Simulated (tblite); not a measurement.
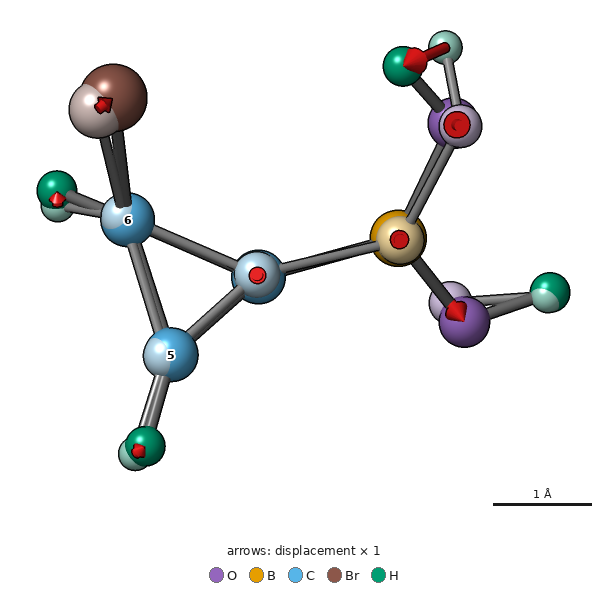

This is a relaxation of C₃H₄BBrO₂. The starting structure is drawn faded, the final one solid; red arrows show the displacements, at their true length. The two geometries are superimposed by the best rigid fit.

A ball-and-stick model, seen at a tilt.

These are results of tblite, GFN2-xTB geometry optimisation, gas phase, not measurements. 

Which element moves most?

Answer. Hydrogen: up to 0.82 Å, against 0.47 Å for oxygen.

What happened in the run?

Answer. An H atom moves most after the best rigid fit: 0.82 Å. Largest moves by element: H 0.82 Å, O 0.47 Å, Br 0.21 Å, B 0.21 Å, C 0.17 Å. Near-neighbour distances that change, for instance: B–O 1.456 → 1.344 Å, Br–C 1.928 → 1.981 Å, H–O 0.998 → 0.957 Å, C–C 1.501 → 1.466 Å. Among the angles between lasting bonds that change: C–C–H 113.2° → 124.5°, Br–C–H 119.3° → 108.2°, B–O–H 109.6° → 117.5°. Among other motions, torsion angles change about B–O by about 100°, B–O by about 25°. After 76 geometry steps the energy has fallen by 1.169 eV.

The GFN2-xTB geometry optimisation behind this (11 atoms in its input) took 0.7 s on one thread of Arm Neoverse N1, with a peak memory of 0.18 GiB. The host was shared with other jobs.
